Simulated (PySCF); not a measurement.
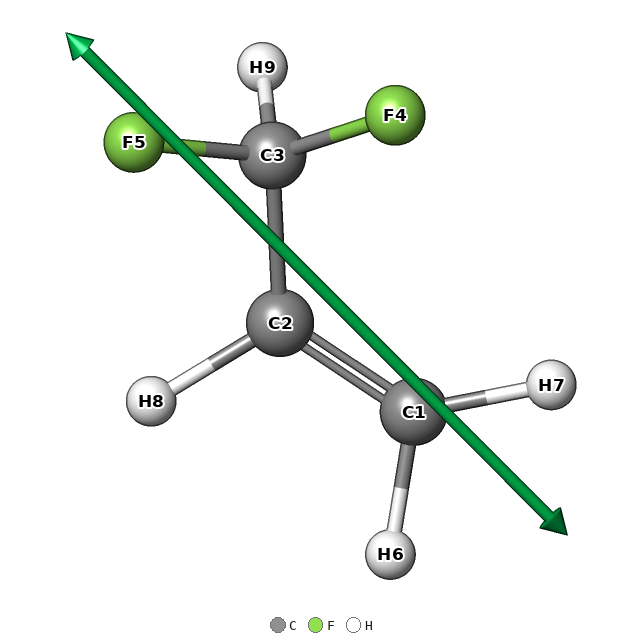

The double arrow shows the direction of the transition dipole to excited singlet state 3 (its length means nothing). Geometry: a distorted geometry made from a computed GFN2-xTB structure, not a minimum. Properties computed with TDDFT CAM-B3LYP/def2-SVPD, vertical, gas phase, core orbitals frozen in the response (PySCF 2.14.0).

Question: How is the transition polarised?

Answer: Close to the long direction C1···F5.

Question: Where does the transition lie, and how strong is it?

Answer: 7.66 eV (162 nm), oscillator strength 0.23, mainly HOMO−1 → LUMO (weight 0.55); transition dipole 2.83 D.

Time and hardware: the TDDFT CAM-B3LYP/def2-SVPD run behind this (9 atoms in its input) took 11 s on one thread (processor not recorded).
